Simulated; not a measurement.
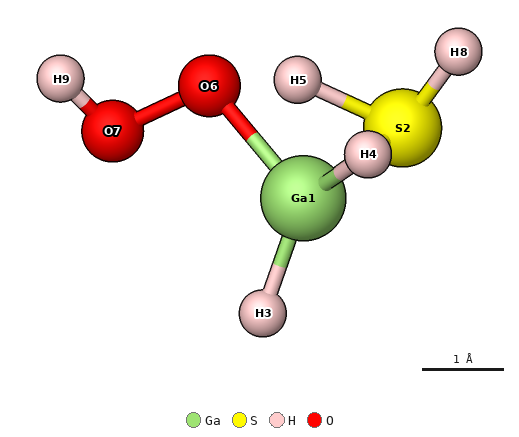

The structure as given in the input (ball-and-stick view, seen at a tilt; atoms are numbered from 1 in the order of the input). Sticks mark near contacts.

Molecular dynamics, with input and output: GaH5SO2 (part 1 of 3)

The run: molecular dynamics of GaH5SO2. Method and program: UKS PBE0/def2-SVP.

It belongs to a series of runs on one base structure; here: dynamics from the highest image of the converged band. Figures and captions count atoms from 1; the log counts them from 0 in places.

### The input
```yaml
crystal:
  periodic: [false, false, false]
  atoms:
    - { symbol: Ga, position_ang: [-0.795106, -0.806316, -0.221892] }
    - { symbol: S, position_ang: [1.623656, -1.111729, 0.488896] }
    - { symbol: H, position_ang: [-0.861922, -1.136885, -1.740245] }
    - { symbol: H, position_ang: [-1.644257, -1.308584, 0.989121] }
    - { symbol: H, position_ang: [1.096083, 0.256764, 0.420798] }
    - { symbol: O, position_ang: [-0.200772, 1.000771, 0.129531] }
    - { symbol: O, position_ang: [-0.119657, 1.742785, -1.08449] }
    - { symbol: H, position_ang: [1.348763, -1.239332, 1.805622] }
    - { symbol: H, position_ang: [-0.446686, 2.602627, -0.78734] }
magnetization:
  spin_polarized: true
basis:
  gaussian: { orbitals: def2-SVP }
hamiltonian:
  xc: pbe0
md:
  timestep: 0.5
  n_steps: 200
  ensemble: nve
  temperature: 100.0
  initial_velocities: maxwell_boltzmann
  seed: 9572
```

Command:
```bash
dft run input.yaml --threads 4 --pin off --max-ram 5120MiB --backend cpu --events-out ev --progress --plain --runs-dir out
```

### The program's output
```
Engine: dft, aarch64-unknown-linux-gnu
Functional definition: PBE0
  parameter a = 0.25
  parameter kappa = 0.804
  parameter beta = 0.06672455060314922
  exchange = (1 - a)*pbe_x(kappa = kappa, mu = beta*pi^2/3) + a*exact_x
  correlation = pbe_c(beta = beta)
1068 factors; integrals over basis functions are off by at most 3.0e-4 eV
mean field evaluation 1: about -67355.6760 eV, gradient 2.7e1 eV
mean field evaluation 2: about -67353.5830 eV, gradient 3.7e1 eV
mean field evaluation 4: about -67358.1329 eV, gradient 2.9e0 eV
mean field evaluation 8: about -67358.1592 eV, gradient 1.4e-1 eV
mean field evaluation 16: about -67358.1593 eV, gradient 1.6e-5 eV
mean field -67358.15928631 eV, -2475.3666967716 hartree, gradient 1.6e-5 eV, S^2 0.000000; 0 other end points of the search recorded, 0 dependent functions left out
the calculation of the forces begins
reference -67358.15931476 eV, -2475.3666978173 hartree; 34, 34 occupied and 69, 69 virtual orbitals, 1068 factors
md step     0: t =     0.00 fs  T =   100.0 K  F+E_penalty+E_count = -67358.15928631 eV  E_kin = 0.090482 eV  conserved = -67358.06880431 eV  (29 SCF iters)
these checks for a lower state are left out or cut short: starts, cluster_reference, orbital_swaps, neighbouring_geometries, increment
1068 factors; integrals over basis functions are off by at most 3.0e-4 eV
mean field -67358.15708164 eV, -2475.3666157517 hartree, gradient 3.3e-5 eV, S^2 0.000000; 0 other end points of the search recorded, 0 dependent functions left out
the calculation of the forces begins
reference -67358.15711013 eV, -2475.3666167985 hartree; 34, 34 occupied and 69, 69 virtual orbitals, 1068 factors
md step     1: t =     0.50 fs  T =    97.6 K  F+E_penalty+E_count = -67358.15708164 eV  E_kin = 0.088317 eV  conserved = -67358.06876421 eV  (29 SCF iters)
[... from here on the SCF iterations and repeated set-up lines of each step are left out, up to the last step ...]
md step     2: t =     1.00 fs  T =    91.6 K  F+E_penalty+E_count = -67358.15155129 eV  E_kin = 0.082899 eV  conserved = -67358.06865252 eV  (29 SCF iters)
md step     3: t =     1.50 fs  T =    83.9 K  F+E_penalty+E_count = -67358.14444087 eV  E_kin = 0.075923 eV  conserved = -67358.06851766 eV  (29 SCF iters)
md step     4: t =     2.00 fs  T =    76.7 K  F+E_penalty+E_count = -67358.13783683 eV  E_kin = 0.069412 eV  conserved = -67358.06842447 eV  (27 SCF iters)
md step     5: t =     2.50 fs  T =    71.6 K  F+E_penalty+E_count = -67358.13318519 eV  E_kin = 0.064773 eV  conserved = -67358.06841218 eV  (27 SCF iters)
md step     6: t =     3.00 fs  T =    68.8 K  F+E_penalty+E_count = -67358.13068832 eV  E_kin = 0.062217 eV  conserved = -67358.06847100 eV  (27 SCF iters)
md step     7: t =     3.50 fs  T =    67.3 K  F+E_penalty+E_count = -67358.12945124 eV  E_kin = 0.060900 eV  conserved = -67358.06855124 eV  (27 SCF iters)
md step     8: t =     4.00 fs  T =    65.9 K  F+E_penalty+E_count = -67358.12822867 eV  E_kin = 0.059629 eV  conserved = -67358.06860009 eV  (27 SCF iters)
md step     9: t =     4.50 fs  T =    63.7 K  F+E_penalty+E_count = -67358.12623173 eV  E_kin = 0.057638 eV  conserved = -67358.06859388 eV  (27 SCF iters)
md step    10: t =     5.00 fs  T =    60.8 K  F+E_penalty+E_count = -67358.12351625 eV  E_kin = 0.054973 eV  conserved = -67358.06854286 eV  (27 SCF iters)
md step    11: t =     5.50 fs  T =    57.9 K  F+E_penalty+E_count = -67358.12084311 eV  E_kin = 0.052365 eV  conserved = -67358.06847824 eV  (27 SCF iters)
md step    12: t =     6.00 fs  T =    56.1 K  F+E_penalty+E_count = -67358.11920236 eV  E_kin = 0.050769 eV  conserved = -67358.06843346 eV  (27 SCF iters)
md step    13: t =     6.50 fs  T =    56.2 K  F+E_penalty+E_count = -67358.11928868 eV  E_kin = 0.050858 eV  conserved = -67358.06843062 eV  (26 SCF iters)
md step    14: t =     7.00 fs  T =    58.2 K  F+E_penalty+E_count = -67358.12114572 eV  E_kin = 0.052671 eV  conserved = -67358.06847459 eV  (26 SCF iters)
md step    15: t =     7.50 fs  T =    61.4 K  F+E_penalty+E_count = -67358.12408635 eV  E_kin = 0.055535 eV  conserved = -67358.06855169 eV  (26 SCF iters)
md step    16: t =     8.00 fs  T =    64.4 K  F+E_penalty+E_count = -67358.12691030 eV  E_kin = 0.058277 eV  conserved = -67358.06863315 eV  (27 SCF iters)
md step    17: t =     8.50 fs  T =    66.0 K  F+E_penalty+E_count = -67358.12836529 eV  E_kin = 0.059683 eV  conserved = -67358.06868269 eV  (27 SCF iters)
md step    18: t =     9.00 fs  T =    65.3 K  F+E_penalty+E_count = -67358.12771373 eV  E_kin = 0.059042 eV  conserved = -67358.06867179 eV  (27 SCF iters)
md step    19: t =     9.50 fs  T =    62.5 K  F+E_penalty+E_count = -67358.12516267 eV  E_kin = 0.056565 eV  conserved = -67358.06859795 eV  (27 SCF iters)
md step    20: t =    10.00 fs  T =    59.0 K  F+E_penalty+E_count = -67358.12188048 eV  E_kin = 0.053386 eV  conserved = -67358.06849476 eV  (27 SCF iters)
md step    21: t =    10.50 fs  T =    56.4 K  F+E_penalty+E_count = -67358.11946690 eV  E_kin = 0.051048 eV  conserved = -67358.06841905 eV  (30 SCF iters)
md step    22: t =    11.00 fs  T =    56.0 K  F+E_penalty+E_count = -67358.11908537 eV  E_kin = 0.050669 eV  conserved = -67358.06841603 eV  (27 SCF iters)
md step    23: t =    11.50 fs  T =    57.8 K  F+E_penalty+E_count = -67358.12078182 eV  E_kin = 0.052295 eV  conserved = -67358.06848695 eV  (26 SCF iters)
md step    24: t =    12.00 fs  T =    60.7 K  F+E_penalty+E_count = -67358.12346670 eV  E_kin = 0.054879 eV  conserved = -67358.06858775 eV  (27 SCF iters)
md step    25: t =    12.50 fs  T =    62.9 K  F+E_penalty+E_count = -67358.12558079 eV  E_kin = 0.056920 eV  conserved = -67358.06866034 eV  (26 SCF iters)
md step    26: t =    13.00 fs  T =    63.3 K  F+E_penalty+E_count = -67358.12598215 eV  E_kin = 0.057313 eV  conserved = -67358.06866868 eV  (27 SCF iters)
md step    27: t =    13.50 fs  T =    61.8 K  F+E_penalty+E_count = -67358.12450626 eV  E_kin = 0.055891 eV  conserved = -67358.06861543 eV  (26 SCF iters)
md step    28: t =    14.00 fs  T =    59.0 K  F+E_penalty+E_count = -67358.12194790 eV  E_kin = 0.053416 eV  conserved = -67358.06853182 eV  (26 SCF iters)
md step    29: t =    14.50 fs  T =    56.5 K  F+E_penalty+E_count = -67358.11959036 eV  E_kin = 0.051132 eV  conserved = -67358.06845797 eV  (26 SCF iters)
md step    30: t =    15.00 fs  T =    55.4 K  F+E_penalty+E_count = -67358.11857888 eV  E_kin = 0.050153 eV  conserved = -67358.06842577 eV  (26 SCF iters)
md step    31: t =    15.50 fs  T =    56.3 K  F+E_penalty+E_count = -67358.11941272 eV  E_kin = 0.050963 eV  conserved = -67358.06844936 eV  (26 SCF iters)
md step    32: t =    16.00 fs  T =    58.8 K  F+E_penalty+E_count = -67358.12171968 eV  E_kin = 0.053198 eV  conserved = -67358.06852136 eV  (26 SCF iters)
md step    33: t =    16.50 fs  T =    61.6 K  F+E_penalty+E_count = -67358.12437452 eV  E_kin = 0.055760 eV  conserved = -67358.06861444 eV  (26 SCF iters)
md step    34: t =    17.00 fs  T =    63.3 K  F+E_penalty+E_count = -67358.12593534 eV  E_kin = 0.057247 eV  conserved = -67358.06868882 eV  (27 SCF iters)
md step    35: t =    17.50 fs  T =    62.5 K  F+E_penalty+E_count = -67358.12527466 eV  E_kin = 0.056569 eV  conserved = -67358.06870565 eV  (29 SCF iters)
md step    36: t =    18.00 fs  T =    59.2 K  F+E_penalty+E_count = -67358.12217223 eV  E_kin = 0.053524 eV  conserved = -67358.06864824 eV  (27 SCF iters)
md step    37: t =    18.50 fs  T =    54.2 K  F+E_penalty+E_count = -67358.11755353 eV  E_kin = 0.049016 eV  conserved = -67358.06853769 eV  (26 SCF iters)
md step    38: t =    19.00 fs  T =    49.4 K  F+E_penalty+E_count = -67358.11314670 eV  E_kin = 0.044718 eV  conserved = -67358.06842861 eV  (26 SCF iters)
md step    39: t =    19.50 fs  T =    46.7 K  F+E_penalty+E_count = -67358.11064118 eV  E_kin = 0.042263 eV  conserved = -67358.06837857 eV  (26 SCF iters)
md step    40: t =    20.00 fs  T =    46.9 K  F+E_penalty+E_count = -67358.11081555 eV  E_kin = 0.042406 eV  conserved = -67358.06840988 eV  (26 SCF iters)
md step    41: t =    20.50 fs  T =    49.4 K  F+E_penalty+E_count = -67358.11320202 eV  E_kin = 0.044708 eV  conserved = -67358.06849442 eV  (26 SCF iters)
md step    42: t =    21.00 fs  T =    53.0 K  F+E_penalty+E_count = -67358.11649941 eV  E_kin = 0.047922 eV  conserved = -67358.06857744 eV  (26 SCF iters)
md step    43: t =    21.50 fs  T =    56.1 K  F+E_penalty+E_count = -67358.11940010 eV  E_kin = 0.050784 eV  conserved = -67358.06861617 eV  (27 SCF iters)
md step    44: t =    22.00 fs  T =    58.2 K  F+E_penalty+E_count = -67358.12126330 eV  E_kin = 0.052663 eV  conserved = -67358.06860048 eV  (30 SCF iters)
md step    45: t =    22.50 fs  T =    59.4 K  F+E_penalty+E_count = -67358.12228861 eV  E_kin = 0.053738 eV  conserved = -67358.06855109 eV  (27 SCF iters)
md step    46: t =    23.00 fs  T =    60.5 K  F+E_penalty+E_count = -67358.12321335 eV  E_kin = 0.054712 eV  conserved = -67358.06850141 eV  (27 SCF iters)
md step    47: t =    23.50 fs  T =    62.2 K  F+E_penalty+E_count = -67358.12479687 eV  E_kin = 0.056317 eV  conserved = -67358.06848004 eV  (26 SCF iters)
md step    48: t =    24.00 fs  T =    65.1 K  F+E_penalty+E_count = -67358.12736415 eV  E_kin = 0.058863 eV  conserved = -67358.06850143 eV  (27 SCF iters)
md step    49: t =    24.50 fs  T =    68.5 K  F+E_penalty+E_count = -67358.13057598 eV  E_kin = 0.062015 eV  conserved = -67358.06856136 eV  (27 SCF iters)
md step    50: t =    25.00 fs  T =    71.7 K  F+E_penalty+E_count = -67358.13349325 eV  E_kin = 0.064854 eV  conserved = -67358.06863902 eV  (27 SCF iters)
md step    51: t =    25.50 fs  T =    73.2 K  F+E_penalty+E_count = -67358.13491691 eV  E_kin = 0.066217 eV  conserved = -67358.06870020 eV  (29 SCF iters)
md step    52: t =    26.00 fs  T =    72.1 K  F+E_penalty+E_count = -67358.13392307 eV  E_kin = 0.065213 eV  conserved = -67358.06871005 eV  (29 SCF iters)
md step    53: t =    26.50 fs  T =    68.3 K  F+E_penalty+E_count = -67358.13040385 eV  E_kin = 0.061754 eV  conserved = -67358.06864946 eV  (29 SCF iters)
md step    54: t =    27.00 fs  T =    62.8 K  F+E_penalty+E_count = -67358.12534548 eV  E_kin = 0.056813 eV  conserved = -67358.06853235 eV  (27 SCF iters)
md step    55: t =    27.50 fs  T =    57.7 K  F+E_penalty+E_count = -67358.12059107 eV  E_kin = 0.052183 eV  conserved = -67358.06840803 eV  (26 SCF iters)
md step    56: t =    28.00 fs  T =    55.0 K  F+E_penalty+E_count = -67358.11807120 eV  E_kin = 0.049733 eV  conserved = -67358.06833842 eV  (26 SCF iters)
md step    57: t =    28.50 fs  T =    55.8 K  F+E_penalty+E_count = -67358.11886242 eV  E_kin = 0.050504 eV  conserved = -67358.06835888 eV  (26 SCF iters)
md step    58: t =    29.00 fs  T =    59.9 K  F+E_penalty+E_count = -67358.12265444 eV  E_kin = 0.054201 eV  conserved = -67358.06845340 eV  (26 SCF iters)
md step    59: t =    29.50 fs  T =    65.7 K  F+E_penalty+E_count = -67358.12798912 eV  E_kin = 0.059422 eV  conserved = -67358.06856695 eV  (27 SCF iters)
md step    60: t =    30.00 fs  T =    71.2 K  F+E_penalty+E_count = -67358.13309811 eV  E_kin = 0.064456 eV  conserved = -67358.06864173 eV  (29 SCF iters)
md step    61: t =    30.50 fs  T =    75.3 K  F+E_penalty+E_count = -67358.13679128 eV  E_kin = 0.068142 eV  conserved = -67358.06864951 eV  (29 SCF iters)
md step    62: t =    31.00 fs  T =    77.7 K  F+E_penalty+E_count = -67358.13890933 eV  E_kin = 0.070311 eV  conserved = -67358.06859859 eV  (29 SCF iters)
md step    63: t =    31.50 fs  T =    79.2 K  F+E_penalty+E_count = -67358.14021633 eV  E_kin = 0.071696 eV  conserved = -67358.06852069 eV  (29 SCF iters)
md step    64: t =    32.00 fs  T =    81.2 K  F+E_penalty+E_count = -67358.14191687 eV  E_kin = 0.073465 eV  conserved = -67358.06845236 eV  (29 SCF iters)
md step    65: t =    32.50 fs  T =    84.7 K  F+E_penalty+E_count = -67358.14508172 eV  E_kin = 0.076661 eV  conserved = -67358.06842062 eV  (29 SCF iters)
md step    66: t =    33.00 fs  T =    90.4 K  F+E_penalty+E_count = -67358.15021031 eV  E_kin = 0.081774 eV  conserved = -67358.06843627 eV  (30 SCF iters)
md step    67: t =    33.50 fs  T =    97.9 K  F+E_penalty+E_count = -67358.15705788 eV  E_kin = 0.088566 eV  conserved = -67358.06849142 eV  (29 SCF iters)
md step    68: t =    34.00 fs  T =   106.3 K  F+E_penalty+E_count = -67358.16477366 eV  E_kin = 0.096215 eV  conserved = -67358.06855909 eV  (29 SCF iters)
md step    69: t =    34.50 fs  T =   114.6 K  F+E_penalty+E_count = -67358.17232695 eV  E_kin = 0.103725 eV  conserved = -67358.06860206 eV  (28 SCF iters)
md step    70: t =    35.00 fs  T =   122.1 K  F+E_penalty+E_count = -67358.17908716 eV  E_kin = 0.110499 eV  conserved = -67358.06858848 eV  (28 SCF iters)
md step    71: t =    35.50 fs  T =   129.1 K  F+E_penalty+E_count = -67358.18530957 eV  E_kin = 0.116798 eV  conserved = -67358.06851132 eV  (29 SCF iters)
md step    72: t =    36.00 fs  T =   136.9 K  F+E_penalty+E_count = -67358.19222596 eV  E_kin = 0.123826 eV  conserved = -67358.06839990 eV  (28 SCF iters)
md step    73: t =    36.50 fs  T =   147.3 K  F+E_penalty+E_count = -67358.20157717 eV  E_kin = 0.133265 eV  conserved = -67358.06831171 eV  (28 SCF iters)
md step    74: t =    37.00 fs  T =   161.9 K  F+E_penalty+E_count = -67358.21475440 eV  E_kin = 0.146459 eV  conserved = -67358.06829550 eV  (29 SCF iters)
md step    75: t =    37.50 fs  T =   180.9 K  F+E_penalty+E_count = -67358.23206440 eV  E_kin = 0.163703 eV  conserved = -67358.06836098 eV  (28 SCF iters)
md step    76: t =    38.00 fs  T =   203.5 K  F+E_penalty+E_count = -67358.25258957 eV  E_kin = 0.184113 eV  conserved = -67358.06847620 eV  (28 SCF iters)
md step    77: t =    38.50 fs  T =   227.8 K  F+E_penalty+E_count = -67358.27468444 eV  E_kin = 0.206088 eV  conserved = -67358.06859634 eV  (29 SCF iters)
md step    78: t =    39.00 fs  T =   252.0 K  F+E_penalty+E_count = -67358.29667553 eV  E_kin = 0.227976 eV  conserved = -67358.06869927 eV  (28 SCF iters)
md step    79: t =    39.50 fs  T =   274.6 K  F+E_penalty+E_count = -67358.31724139 eV  E_kin = 0.248443 eV  conserved = -67358.06879795 eV  (29 SCF iters)
md step    80: t =    40.00 fs  T =   294.4 K  F+E_penalty+E_count = -67358.33527958 eV  E_kin = 0.266357 eV  conserved = -67358.06892243 eV  (29 SCF iters)
md step    81: t =    40.50 fs  T =   309.9 K  F+E_penalty+E_count = -67358.34950642 eV  E_kin = 0.280422 eV  conserved = -67358.06908431 eV  (28 SCF iters)
md step    82: t =    41.00 fs  T =   319.5 K  F+E_penalty+E_count = -67358.35830591 eV  E_kin = 0.289063 eV  conserved = -67358.06924276 eV  (28 SCF iters)
md step    83: t =    41.50 fs  T =   321.6 K  F+E_penalty+E_count = -67358.36032085 eV  E_kin = 0.291026 eV  conserved = -67358.06929479 eV  (28 SCF iters)
md step    84: t =    42.00 fs  T =   316.9 K  F+E_penalty+E_count = -67358.35586076 eV  E_kin = 0.286731 eV  conserved = -67358.06913018 eV  (29 SCF iters)
md step    85: t =    42.50 fs  T =   308.9 K  F+E_penalty+E_count = -67358.34829543 eV  E_kin = 0.279543 eV  conserved = -67358.06875279 eV  (29 SCF iters)
md step    86: t =    43.00 fs  T =   304.3 K  F+E_penalty+E_count = -67358.34374894 eV  E_kin = 0.275378 eV  conserved = -67358.06837071 eV  (28 SCF iters)
md step    87: t =    43.50 fs  T =   309.1 K  F+E_penalty+E_count = -67358.34798886 eV  E_kin = 0.279696 eV  conserved = -67358.06829239 eV  (28 SCF iters)
md step    88: t =    44.00 fs  T =   324.3 K  F+E_penalty+E_count = -67358.36211936 eV  E_kin = 0.293478 eV  conserved = -67358.06864184 eV  (29 SCF iters)
md step    89: t =    44.50 fs  T =   344.5 K  F+E_penalty+E_count = -67358.38096413 eV  E_kin = 0.311753 eV  conserved = -67358.06921083 eV  (28 SCF iters)
md step    90: t =    45.00 fs  T =   360.8 K  F+E_penalty+E_count = -67358.39606625 eV  E_kin = 0.326414 eV  conserved = -67358.06965179 eV  (28 SCF iters)
md step    91: t =    45.50 fs  T =   365.7 K  F+E_penalty+E_count = -67358.40067983 eV  E_kin = 0.330911 eV  conserved = -67358.06976910 eV  (28 SCF iters)
md step    92: t =    46.00 fs  T =   357.1 K  F+E_penalty+E_count = -67358.39274702 eV  E_kin = 0.323155 eV  conserved = -67358.06959183 eV  (28 SCF iters)
md step    93: t =    46.50 fs  T =   337.6 K  F+E_penalty+E_count = -67358.37468765 eV  E_kin = 0.305435 eV  conserved = -67358.06925218 eV  (28 SCF iters)
md step    94: t =    47.00 fs  T =   312.4 K  F+E_penalty+E_count = -67358.35156283 eV  E_kin = 0.282697 eV  conserved = -67358.06886613 eV  (28 SCF iters)
md step    95: t =    47.50 fs  T =   288.3 K  F+E_penalty+E_count = -67358.32932416 eV  E_kin = 0.260822 eV  conserved = -67358.06850252 eV  (28 SCF iters)
md step    96: t =    48.00 fs  T =   271.3 K  F+E_penalty+E_count = -67358.31367717 eV  E_kin = 0.245471 eV  conserved = -67358.06820619 eV  (28 SCF iters)
md step    97: t =    48.50 fs  T =   266.6 K  F+E_penalty+E_count = -67358.30928805 eV  E_kin = 0.241263 eV  conserved = -67358.06802456 eV  (28 SCF iters)
md step    98: t =    49.00 fs  T =   277.4 K  F+E_penalty+E_count = -67358.31899253 eV  E_kin = 0.250982 eV  conserved = -67358.06801100 eV  (28 SCF iters)
md step    99: t =    49.50 fs  T =   303.6 K  F+E_penalty+E_count = -67358.34294097 eV  E_kin = 0.274724 eV  conserved = -67358.06821674 eV  (28 SCF iters)
md step   100: t =    50.00 fs  T =   341.7 K  F+E_penalty+E_count = -67358.37784729 eV  E_kin = 0.309182 eV  conserved = -67358.06866522 eV  (28 SCF iters)
md step   101: t =    50.50 fs  T =   384.0 K  F+E_penalty+E_count = -67358.41674404 eV  E_kin = 0.347432 eV  conserved = -67358.06931207 eV  (28 SCF iters)
md step   102: t =    51.00 fs  T =   419.8 K  F+E_penalty+E_count = -67358.44987013 eV  E_kin = 0.379880 eV  conserved = -67358.06999038 eV  (28 SCF iters)
md step   103: t =    51.50 fs  T =   438.8 K  F+E_penalty+E_count = -67358.46742735 eV  E_kin = 0.397037 eV  conserved = -67358.07038997 eV  (28 SCF iters)
md step   104: t =    52.00 fs  T =   435.6 K  F+E_penalty+E_count = -67358.46432656 eV  E_kin = 0.394161 eV  conserved = -67358.07016544 eV  (27 SCF iters)
md step   105: t =    52.50 fs  T =   415.3 K  F+E_penalty+E_count = -67358.44505393 eV  E_kin = 0.375809 eV  conserved = -67358.06924516 eV  (27 SCF iters)
```

The PBE0/def2-SVP dynamics run behind this (9 atoms in its input) took 12 min (wall time) on 4 threads of Arm Neoverse N1, with a peak memory of 0.35 GiB. The host was shared, and the program was a development build.
